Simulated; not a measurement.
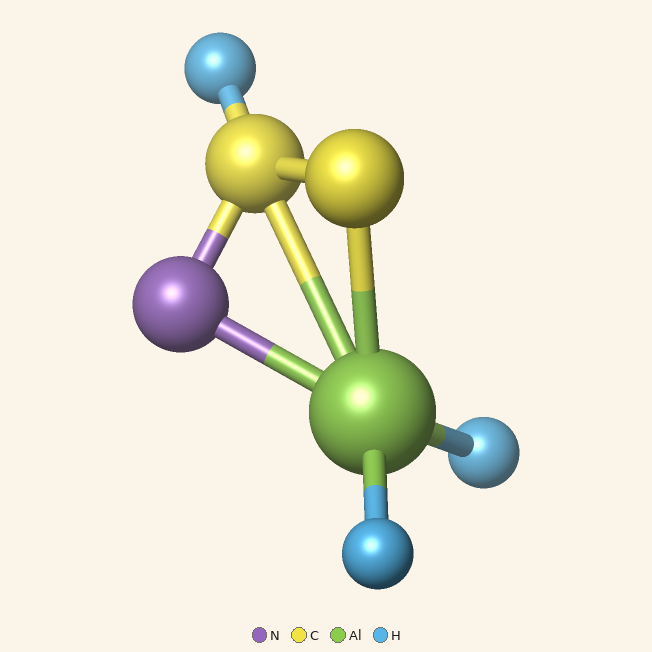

Ball-and-stick drawing of a structure. Every bond is drawn as one stick, whatever its order.

State: charge −1, singlet. The computed structure is the end point of a PBE0-D4/def2-TZVPD optimisation. No frequency run is at hand to confirm it as a minimum.

What does the picture show?

The species is C₂H₃AlN⁻. The point group is C1.

Cost: the PBE0-D4/def2-TZVPD run behind this (7 atoms in its input) needed 38 s on 2 threads of Arm Neoverse V1. The host was shared, and the program was a development build.
